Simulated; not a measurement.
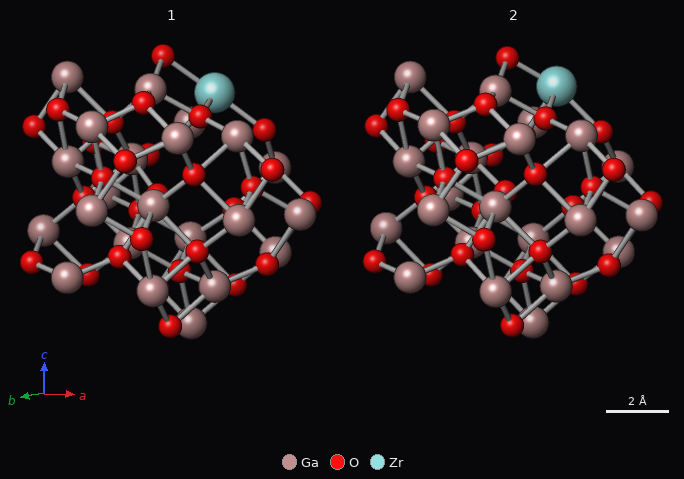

Two geometries of a defect cell of composition Ga$_{46}$O$_{72}$Zr, drawn at one scale. One is the start of a relaxation, the other its converged end. The picture is a ball-and-stick view of the atoms within 5.0 Å of the atom that moves most (axes of the cell of the calculation (origin shifted)), seen from a free direction.

All numbers below come from DFT, PBEsol, PAW, plane waves. Set-up: plane-wave cutoff 420 eV; k-point mesh 1 × 1 × 1; mesh shifted by (0.25, 0.25, 0.25); no spin polarisation; atoms relaxed in a fixed cell; force threshold 0.03 eV/Å; at most 80 steps.

> Which of the two is the end point?

Structure 1 is the relaxed one. The largest moves, 0.22 Å, are those of O and Zr atoms. By element the largest moves are O 0.22 Å, Zr 0.22 Å, Ga 0.16 Å. The cell stays as it was. Among the contacts that change: O–Zr 1.898 → 2.102 Å, Ga–O 2.153 → 1.967 Å, Ga–O 2.112 → 1.958 Å, Ga–O 2.099 → 1.971 Å. Bond angles that change, for instance: O–Ga–O 83.7° → 98.1°, Ga–O–Ga 84.3° → 92.4°, Ga–O–Ga 118.4° → 126.1°. After 7 geometry steps the energy has fallen by 3.033 eV per cell of the calculation. Largest force component: 4 eV/Å at the start, 0.021 eV/Å at the end.

Timing: the PBEsol relaxation behind this (119 atoms in its input) needed 21 s (wall time) on one NVIDIA GB300 GPU, with 8 threads of Arm Neoverse V2. Launch command: `dft run in.yaml --threads 8 --pin off --max-ram 118750MiB --runs-dir r --events-out ev --progress --plain --backend cuda --devices 0,`. The host was shared, so the time is rough. The program was a development build.
